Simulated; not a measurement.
# What CdTe (model cell, started as CsCl type) distorts into, part 3 of 3

Which phase does CdTe (model cell, started as CsCl type) fall into along its unstable mode, and how much energy does it gain?

DFT PBEsol, scalar-relativistic, plane waves, PAW; PAW set soft_1.

So far. Step 4 (The mode frozen in, largest atomic shift 0.6 Å): The run ends at a pressure of 3.17 GPa, with forces up to 0.12 eV/Å. Step 5 (Energy along the mode, all amplitudes (two of the runs …): The lowest of the steps tried is the last one, at 0.6 Å, 199 meV/atom below the parent; the bottom of the well need not coincide with a step.

The structure was built from a prototype and need not be the compound's stable phase.

In doubt: the program warns that the response may not be converged on this k-mesh (step 8), which bears on the force constants and all frequencies.

### 7. The new phase in its own primitive cell

The relaxed structure is symmetrised, reduced to its primitive cell and relaxed tightly, as its phonons need.

Input file input.yaml:

```yaml
crystal:
  lattice:
    - [4.6152466665, 0.0, 0.0]
    - [0.0, 4.6152466665, 0.0]
    - [0.0, 0.0, 5.6910759817]
  atoms:
    - { symbol: Cd, position: [0.5, 0.5, 0.0] }
    - { symbol: Cd, position: [0.0, 0.0, 0.0] }
    - { symbol: Te, position: [0.0, 0.5, 0.3048902509] }
    - { symbol: Te, position: [0.5, 0.0, 0.6951097491] }
kpoints:
  mp_grid: { grid: [8, 8, 6] }
hamiltonian:
  xc: pbesol
  pseudopotentials: { kind: paw, paw: { folder: soft_1 }, xc_functional: pbe }
scf:
  occupations: { method: fixed }
output:
  forces: true
  stress: true
  eigenvalues: true
relax:
  adjacent_minimum: "off"
  f_tol: 0.001
  max_steps: 60
  cell: { stress_tol: 0.01 }
```

On the command line:

```
$ dft run input.yaml --threads 4 --pin off --max-ram 10240MiB --backend cpu --events-out ev --progress --plain --runs-dir out
```

Numbers of over 12 decimals in the logs are rounded to 6 here.

Output:

```text
[...]
Crystal: 4 atoms, lattice volume = 121.223 Å³
Basis set: ecut = 420 eV, 2379 PW (Γ), exchange–correlation on 64×64×80 points (8 copies of the dense FFT grid, shifted against one another)
Bands: 44, of which v1, the nominal top of the filled ones, is band 36 counted from 1 (35 counted from 0)
Symmetry: 16 space group operations
[...]
k-points: 60 of 384
[...]
--- Relaxed structure (4 steps of the walk, 4 accepted, 1 SCFs on fresh bases) ---
[...]
cell:  # Å, volume = 121.1242 Å³
    - [4.616756, 0, 0.0]
    - [0, 4.616756, 0.0]
    - [0.0, 0.0, 5.682728]
  atoms:
    - { symbol: Cd, position: [0.5, 0.5, 0] }
    - { symbol: Cd, position: [0, 0, 0] }
    - { symbol: Te, position: [0, 0.5, 0.305104] }
    - { symbol: Te, position: [0.5, 0, 0.694896] }
[key lines of the parts left out:]
SCF converged after 7 iterations
Free energy (F): -30172.577060 eV
Fermi energy:    9.191402 eV
P = ⅓ Tr σ = 0.0006 GPa (0.006 kbar)
```

It took 23 s on 4 threads of Arm Neoverse V1, shared host; peak memory 0.58 GiB.

Step by step:

| step | energy less that of the first step (eV) | largest force component (eV/Å) | pressure (GPa) | volume (Å³) |
| --- | --- | --- | --- | --- |
| 1 | 0.0000 | 0.0016 | -0.01 | 121.22 |
| 2 | 0.0000 | 0.0014 | 0.00 | 121.17 |
| 3 | 0.0000 | 0.0006 | 0.01 | 121.14 |
| 4 | 0.0000 | 0.0009 | 0.00 | 121.12 |
| 5* | 0.0000 | 0.0009 | 0.00 | 121.12 |

Relaxation steps marked * repeat the geometry before them on a plane-wave basis chosen anew for their cell, so energy and pressure can jump there.

The run keeps the 16 symmetry operations that it works with, so distortions that break them were not tested.

| conventional cell, symmetrised | before | after | change |
| --- | --- | --- | --- |
| a (Å) | 4.615 | 4.617 | +0.0 % |
| b (Å) | 4.615 | 4.617 | +0.0 % |
| c (Å) | 5.691 | 5.683 | -0.1 % |
| volume (Å³/atom) | 30.31 | 30.28 | -0.1 % |

The relaxed structure:

```cif
data_structure
_symmetry_space_group_name_H-M 'P 1'
_symmetry_Int_Tables_number 1
_cell_length_a 4.6168
_cell_length_b 4.6168
_cell_length_c 5.6827
_cell_angle_alpha 90.000
_cell_angle_beta 90.000
_cell_angle_gamma 90.000
_cell_volume 121.12
loop_
_atom_site_label
_atom_site_type_symbol
_atom_site_fract_x
_atom_site_fract_y
_atom_site_fract_z
_atom_site_occupancy
Cd1 Cd 0.50000 0.50000 0.00000 1
Cd2 Cd 0.00000 0.00000 0.00000 1
Te3 Te 0.00000 0.50000 0.30510 1
Te4 Te 0.50000 0.00000 0.69490 1
```

Numbers from this step:

- pressure: 5.81e-4 GPa
- gap on the k-mesh: 0.5001 eV
- volume per atom: 30.28 Å³
- direct gap on mesh: 0.5001 eV

The largest force component left is 0.85 meV/Å and the pressure is 0.001 GPa, within the tolerances set. The cell now holds 30.28 Å³/atom.

### 8. Modes of the new phase, k-mesh 8×8×6, occupations fixed

A relaxed structure may still be a saddle point, so its zone-centre modes are computed. The response to a homogeneous field gives the Born charges and the dielectric tensor, and its change with displacement the Raman tensors.

input.yaml, the sections that differ from step 7:

```yaml
crystal:
  lattice:
    - [4.6167563818, 0.0, 0.0]
    - [0.0, 4.6167563818, 0.0]
    - [0.0, 0.0, 5.6827276952]
  atoms:
    - { symbol: Cd, position: [0.5, 0.5, 0.0] }
    - { symbol: Cd, position: [0.0, 0.0, 0.0] }
    - { symbol: Te, position: [0.0, 0.5, 0.3051037403] }
    - { symbol: Te, position: [0.5, 0.0, 0.6948962597] }
output:
  eigenvalues: true
phonons:
  method: dfpt
  dielectric: true
  rigid_motions: translations
  raman: true
# kpoints, hamiltonian, scf: as in step 7
# relax: removed
```

Output:

```text
[...]
Crystal: 4 atoms, lattice volume = 121.124 Å³
Basis set: ecut = 420 eV, 2379 PW (Γ), exchange–correlation on 64×64×80 points (8 copies of the dense FFT grid, shifted against one another)
Bands: 44, of which v1, the nominal top of the filled ones, is band 36 counted from 1 (35 counted from 0)
Symmetry: 16 space group operations
k-points: 130 of 384 (irreducible under 2 space group operations, time reversal used)
[...]
SCF iter   1: F=—  HF=-30172.760670 eV  |F-HF|=—  |Δ(HF+E_count)|=         —  Δρ=2.18e-2  dr2=7.19e-1  ethr=3.10e-3  ⟨swp⟩=4.5  Hψ=18356  notcnv=0  defer=731
[...]
SCF iter  11: F=-30172.577060 eV  HF=-30172.577060 eV  |F-HF|=0.00e0  |Δ(HF+E_count)|=  1.20e-10  Δρ=9.57e-8  dr2=1.23e-11  ethr=1.00e-12  ⟨swp⟩=16.8  Hψ=39069  notcnv=0
SCF 1 converged in 11 iterations: F = -30172.577060 eV  dr2 = 1.23e-11
[...]
DFPT response loops at Γ: preconditioner auto → Resta (q_TF=auto, 2.502 Å⁻¹)  ε∞=11.0 (no band partly filled); β = 1.00, the filter's whole step (`scf.mixing.beta` (0.50) is not read by the response loops at its default; to damp them type it under 1.00, their step now; it binds the ground state too); Broyden in place of MSR1
── the response to a field inside a basis, on 10×10×8 k-points: an SCF that follows is theirs, and a resumed run solves both again ──
Bands: 37, of which v1, the nominal top of the filled ones, is band 36 counted from 1 (35 counted from 0)
k-points: 60
[...]
Eigensolver: Dense (60 Hₖ)
SCF iter   1: F=—  HF=-30172.511743 eV  |F-HF|=—  |Δ(HF+E_count)|=         —  Δρ=1.46e-4  dr2=8.15e-6  ethr=1.00e-1
[...]
SCF iter   7: F=-30172.511754 eV  HF=-30172.511754 eV  |F-HF|=1.09e-11  |Δ(HF+E_count)|=  2.55e-10  Δρ=1.04e-7  dr2=2.26e-11  ethr=1.00e-12
SCF 1 converged in 7 iterations: F = -30172.511754 eV  dr2 = 2.26e-11
[...]
WARN: field response: ε∞ stands inside a basis, on 10×10×8 points; the force constants stand on the 8×8×6 k-mesh, whose period is 9.07 times the interband length at k = (0.0000, 0.0000, 0.0000), direct gap 0.500 eV, under 14: take them and everything formed from them as unconverged, and compare with a denser kpoints.mp_grid
SCF converged after 11 iterations
Free energy (F): -30172.577060 eV
[...]
Internal energy: -30172.577060 eV  (E = F + TS)
E sigma→0 (E₀):  -30172.577060 eV
Fermi energy:    9.191402 eV
[...]
--- Band table (eV; the first three rows and the last of 130) ---
  k-point 0: bands = [... 32 lower, 6.5484, 8.4565, 9.1914, 9.1914, 9.6915, 10.1047, 11.6473, 13.0933, ... 4 higher]
  k-point 1: bands = [... 32 lower, 6.6702, 8.1937, 8.9402, 8.9402, 9.7603, 10.4568, 12.0018, 13.3185, ... 4 higher]
  k-point 2: bands = [... 32 lower, 7.0057, 7.7748, 8.3807, 8.3807, 9.9262, 11.3182, 12.5776, 12.6502, ... 4 higher]
  k-point 129: bands = [... 32 lower, 5.8818, 5.8818, 6.2309, 6.2309, 13.2848, 13.2848, 13.6604, 13.6604, ... 4 higher]
--- Phonons (Γ-DFPT): 4 representative perturbations + reference, on 130 of 384 k-points (Σ response iterations 12) ---
  k mesh reduced under 2 symmetry operations, with k and −k counted as one. Each operation leaves every solved perturbation unchanged. A smaller set is not considered because the run solves the response to a homogeneous field
  ASR residual: 8.431e-5 → 0.000e0 eV/Å²; symmetrization residual: 2.227e-5 eV/Å²
  ASR residual per site (eV/Å²): 8.43e-5 8.43e-5 3.34e-5 3.34e-5
  Γ frequencies (cm⁻¹): 0.00 0.00 0.00 37.12 37.12 84.49 101.22 101.22 124.45 131.77 131.77 157.28
  ε∞ (high-frequency dielectric tensor):
       11.804062     0.000000     0.000000
        0.000000    11.804062     0.000000
        0.000000     0.000000     9.550890
  ε⁰ (static dielectric tensor: ions relaxed, cell fixed):
       19.794764    -0.000000    -0.000000
       -0.000000    19.794764    -0.000000
       -0.000000    -0.000000    10.821630
  ε⁰ − ε∞ (ionic part):
        7.990703    -0.000000    -0.000000
       -0.000000     7.990703    -0.000000
       -0.000000    -0.000000     1.270740
  softest optical mode at Γ: 37.12 cm⁻¹; the repairs (sum rule, projections) moved no ω² at Γ by more than (0.92 cm⁻¹)²
  Born effective charges Z* (e; rows j = field, columns β = displacement):
    site 0:
         2.45391    0.00000    0.00000
         0.00000    2.45391   -0.00000
        -0.00000    0.00000    1.52054
    site 1:
         2.45391    0.00000    0.00000
         0.00000    2.45391   -0.00000
         0.00000    0.00000    1.52054
    site 2:
        -2.45391    0.00000    0.00000
         0.00000   -2.45391   -0.00000
        -0.00000    0.00000   -1.52054
    site 3:
        -2.45391    0.00000   -0.00000
         0.00000   -2.45391    0.00000
         0.00000    0.00000   -1.52054
  Z* charge neutrality: 1.936e-2 e pre-enforcement
  solved inside a basis spanned on kpoints, on 10×10×8 k-points transformed towards the longest dipole: ε∞ is read to err by 4.7e-2, Z* by 3.0e-2 e (field_mesh: kpoints solves on kpoints); Z* is corrected for what the basis lacks
  Raman tensors (in the event stream and the table raman_tensors.tsv): an entry may err by 3.7e1 Å², one of the second-order susceptibility by 4.5e-17 pm/V (basis, points and sum rule); their sum over the sites missed zero by 1.421e-14 Å² ahead of its enforcement
  optical modes at Γ without the LO–TO term, one row a degenerate level:
      ω (cm⁻¹)  modes    IR ((D/Å)²/amu)  static Raman (Å⁴/amu)  depolarisation
         37.12      2             0.0000               550.7805           0.750
         84.49      1             0.0000                49.0700           0.750
        101.22      2             9.2984                 0.0000               —
        124.45      1             0.0000              4071.5129           0.000
        131.77      2             0.0000               582.9365           0.750
        157.28      1             1.7851                 0.0000               —
  optical modes at Γ + LO–TO along q̂ = [1.0000, 0.0000, 0.0000]:
      ω (cm⁻¹)  modes    IR ((D/Å)²/amu)  static Raman (Å⁴/amu)  depolarisation
         37.12      2             0.0000               550.7805           0.750
         84.49      1             0.0000                49.0700           0.750
        101.22      1             4.6492                 0.0000               —
        124.45      1             0.0000              4071.5129           0.000
        131.07      1             4.6492                 0.0000               —
        131.77      2             0.0000               582.9365           0.750
        157.28      1             1.7851                 0.0000               —
  optical modes at Γ + LO–TO along q̂ = [0.0000, 1.0000, 0.0000]:
      ω (cm⁻¹)  modes    IR ((D/Å)²/amu)  static Raman (Å⁴/amu)  depolarisation
         37.12      2             0.0000               550.7805           0.750
         84.49      1             0.0000                49.0700           0.750
        101.22      1             4.6492                 0.0000               —
        124.45      1             0.0000              4071.5129           0.000
        131.07      1             4.6492                 0.0000               —
        131.77      2             0.0000               582.9365           0.750
        157.28      1             1.7851                 0.0000               —
  optical modes at Γ + LO–TO along q̂ = [0.0000, 0.0000, 1.0000]:
      ω (cm⁻¹)  modes    IR ((D/Å)²/amu)  static Raman (Å⁴/amu)  depolarisation
         37.12      2             0.0000               550.7805           0.750
         84.49      1             0.0000                49.0700           0.750
        101.22      2             9.2984                 0.0000               —
        124.45      1             0.0000              4071.5129           0.000
        131.77      2             0.0000               582.9365           0.750
        167.41      1             1.7851                 0.0000               —
```

Run time: 10 min. Hardware: 4 threads; peak memory 2.6 GiB.

This step gave:

```yaml
sum_rule_residual_before_enforcement: 8.43e-5 eV/Å²
miss_of_the_charge_sum_rule: 0.01936 e
estimated_error_of_the_dielectric_tensor: 0.04707
estimated_error_of_the_born_charges: 0.03012 e
point_group: 4/mmm
highest_optical_mode_at_the_zone_centre_no_lo_to_term: 157.3 cm⁻¹
lowest_optical_zone_centre_mode: 37.12 cm⁻¹
mean_high_frequency_dielectric_constant: 11.05
largest_born_charge_third_of_the_trace: 2.143 e
mean_static_dielectric_constant: 16.80
top_of_the_zone_centre_spectrum_with_the_field: 167.4 cm⁻¹
```

Patterns of degenerate modes are one choice out of their space. The modes at Γ (shares of kinetic energy by element, %):

| mode | frequency (cm⁻¹) | symmetry | Cd % | Te % |
| --- | --- | --- | --- | --- |
| 1 | 0.0 | acoustic | 47 | 53 |
| 2 | 0.0 | acoustic | 47 | 53 |
| 3 | 0.0 | acoustic | 47 | 53 |
| 4 | 37.1 | Eg | 34 | 66 |
| 5 | 37.1 | Eg | 34 | 66 |
| 6 | 84.5 | B1g | 100 | 0 |
| 7 | 101.2 | Eu | 53 | 47 |
| 8 | 101.2 | Eu | 53 | 47 |
| 9 | 124.5 | A1g | 0 | 100 |
| 10 | 131.8 | Eg | 66 | 34 |
| 11 | 131.8 | Eg | 66 | 34 |
| 12 | 157.3 | A2u | 53 | 47 |

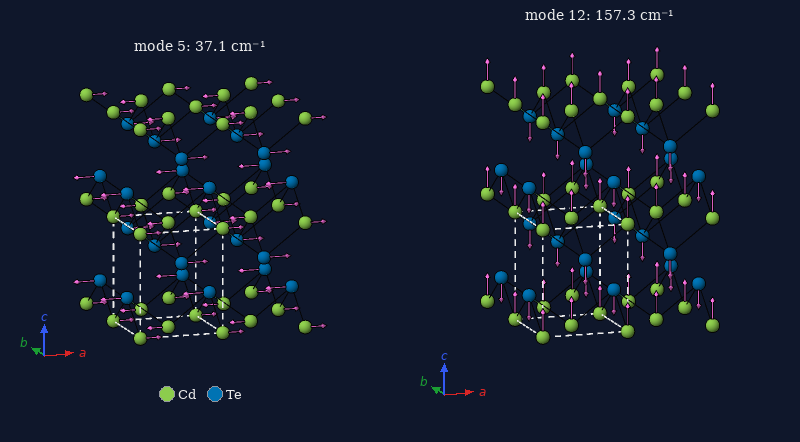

Displacement patterns of modes 5 and 12 at Γ; arrows are exaggerated. 2×2×2 cells are drawn. Some periodic images of atoms are drawn too.

Optical modes at the zone centre, without and with the macroscopic field of the longitudinal modes; each column is sorted by frequency, so a row need not hold one and the same mode. Modes with and without the field, by row:

| rank among optical modes | no field (cm⁻¹) | q along (1, 0, 0) (cm⁻¹) | q along (0, 0, 1) (cm⁻¹) |
| --- | --- | --- | --- |
| 1 | 37.1 | 37.1 | 37.1 |
| 2 | 37.1 | 37.1 | 37.1 |
| 3 | 84.5 | 84.5 | 84.5 |
| 4 | 101.2 | 101.2 | 101.2 |
| 5 | 101.2 | 124.5 | 101.2 |
| 6 | 124.5 | 131.1 | 124.5 |
| 7 | 131.8 | 131.8 | 131.8 |
| 8 | 131.8 | 131.8 | 131.8 |
| 9 | 157.3 | 157.3 | 167.4 |

Born charge (rows field, columns displacement) (e), principal values of the symmetric part by kind of site:

| atom | atoms with these values | low | middle | high | mean |
| --- | --- | --- | --- | --- | --- |
| Cd1 | 2 | 1.52 | 2.45 | 2.45 | 2.14 |
| Te3 | 2 | -2.45 | -2.45 | -1.52 | -2.14 |

In full for Te3:

```
-2.45  0.00  0.00
 0.00 -2.45  0.00
 0.00  0.00 -1.52
```

High-frequency dielectric tensor:

```
11.80  0.00  0.00
 0.00 11.80  0.00
 0.00  0.00  9.55
```

Static dielectric tensor (ions relaxed, fixed cell):

```
19.79  0.00  0.00
 0.00 19.79  0.00
 0.00  0.00 10.82
```

Transverse modes. Lines of the infrared spectrum (strongest = 100):

| position (cm⁻¹) | label | relative intensity |
| --- | --- | --- |
| 37 | Eg | 0.0 |
| 84 | B1g | 0.0 |
| 101 | Eu | 100 |
| 124 | A1g | 0.0 |
| 132 | Eg | 0.0 |
| 157 | A2u | 19 |

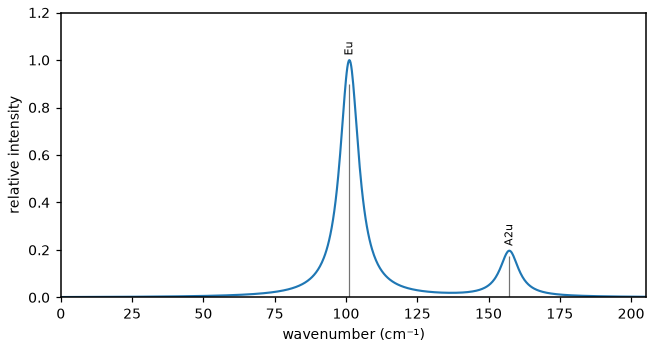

The infrared spectrum, broadened with Lorentzians of width 8 cm⁻¹; bars mark the lines.

Activity x (w_L - w)^4 (n + 1)/w, 532 nm, 300 K; the tensors are static ones, while 532 nm light lies above the computed direct gap, where resonance would change the heights; modes without the macroscopic field alone. Lines of the Raman spectrum (strongest = 100):

| position (cm⁻¹) | label | relative intensity |
| --- | --- | --- |
| 37 | Eg | 100 |
| 84 | B1g | 1.9 |
| 101 | Eu | 0.0 |
| 124 | A1g | 78 |
| 132 | Eg | 10 |
| 157 | A2u | 0.0 |

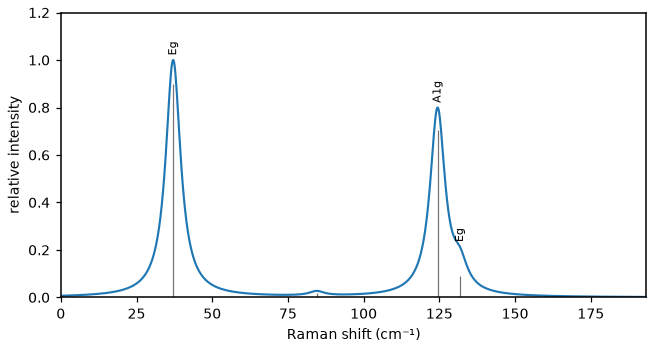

The Raman spectrum, broadened with Lorentzians of width 6 cm⁻¹; bars mark the lines.

Before it was imposed, the acoustic sum rule was missed by 8.4e-5 eV/Å² and the charge sum rule by 0.019 e. Small misses are needed for a sound result but don't prove that mesh and cutoff are converged. The lowest optical mode is real, 37.1 cm⁻¹.

The log warns of the k mesh: “the force constants stand on the 8×8×6 k-mesh, whose period is 9.07 times the interband length at k = (0.0000, 0.0000, 0.0000), direct gap 0.500 eV, under 14: take them and everything formed from them as unconverged”.

### 9. Results

- unstable mode of the parent: q = (0, -0.5, -0.5), 127i cm⁻¹
- depth at the lowest point sampled: 199 meV/atom
- largest atomic shift at that point: 0.6 Å
- space group reached (within 0.01 Å): P4/nmm
- energy gained over the parent (first relaxation, on the mesh of the frozen mode): 362 meV/atom
- volume per atom, phase reached: 30.3 Å³
- gap on the k-mesh, phase reached: 0.500 eV
- lowest optical zone-centre mode, phase reached: 37.1 cm⁻¹
- highest optical mode at the zone centre (no LO-TO term), phase reached: 157 cm⁻¹

In words: Along this mode the structure falls into P4/nmm, 362 meV/atom below the parent. At the parent's cell the well is 198.7 meV/atom deep on the steps tried, with its lowest point at a shift of 0.6 Å. That is the last step tried, so the steps alone don't bracket the bottom of the well. Relaxing atoms and cell changes the gain by +162.85 meV/atom against the lowest step (energies at zero smearing). The new phase has no imaginary mode at the zone centre of its cell; other wavevectors were not checked. Of the 2 patterns followed to their end from this parent, this one reaches the lowest energy. Each path keeps the symmetry of its pattern, so a lower phase may lie along a pattern not tried. With the field response the log warns that the k mesh is coarse for the force constants too, so the frequencies may not be converged. With no gap, or one that is small against the smearing, the frequencies hang on the k mesh and the smearing, most of all near Kohn anomalies. Spin-orbit coupling is left out, which can matter for the heavy elements here. The PAW files were made for PBE and serve the other functionals too. A phonon run warned that its eigensolver left some bands unconverged in a pass. The starting cell was built on a prototype and not taken from a measurement, so the phase need not exist.

[Logs are printed without paths, hosts, clocks, repeated set-up lines and the standing remarks that a program may print on its own settings, such as how far it seeks lower states.]

[Hosts, paths, dates, database ids (printed as entryN), source tags and the programs' standing remarks are cut or masked in the printed files.]
